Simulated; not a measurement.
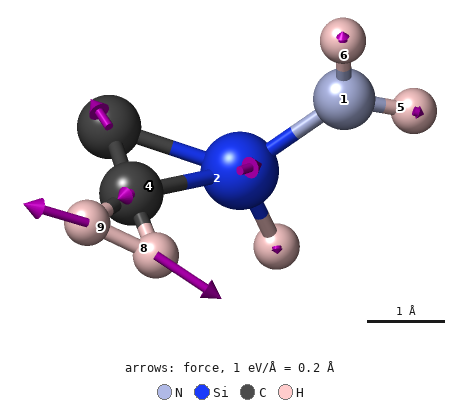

Starting geometry of C2H5NSi with the computed forces as purple arrows. Style: ball-and-stick. Shown from a free direction.



Level of theory: RKS PBE-D4/def2-SVP. Settings: force threshold 0.03 eV/Å; at most 250 steps.

### Is this structure relaxed? If not, where do the atoms go?

It isn't relaxed: the largest force vector, on an H atom, is 5.14 eV/Å. The final displacements run against the starting forces (cosine between the two patterns −0.51). After 31 accepted moves (33 points after the start) the energy has fallen by 4.043 eV. Largest force component: 4.6 eV/Å at the start, 0.029 eV/Å at the end. The line search rejected the trial steps at points 20, 30 of the run, counted from 0. The atom that moves furthest after the best rigid fit is an H atom (2.20 Å). Largest moves by element: H 2.20 Å, C 1.30 Å, Si 0.58 Å, N 0.47 Å. Among the contacts that change: C–Si 1.793 → 3.016 Å, H–H 1.013 → 1.872 Å, C–Si 1.793 → 1.701 Å, C–H 1.060 → 1.111 Å. Bonds break: C–Si (1.79 → 3.02 Å). Among the angles between lasting bonds that change: Si–C–C 67.9° → 170.3°, H–C–H 56.3° → 114.9°, C–C–H 167.5° → 122.1°.

Run time: the run behind this (9 atoms in its input) needed 45 s of wall time on 2 threads of Arm Neoverse V1. Command: `dft run in.yaml --threads 2 --pin off --events-out ev --progress --plain --max-ram 4352MiB`. The host was shared with other jobs. The program was a development build.
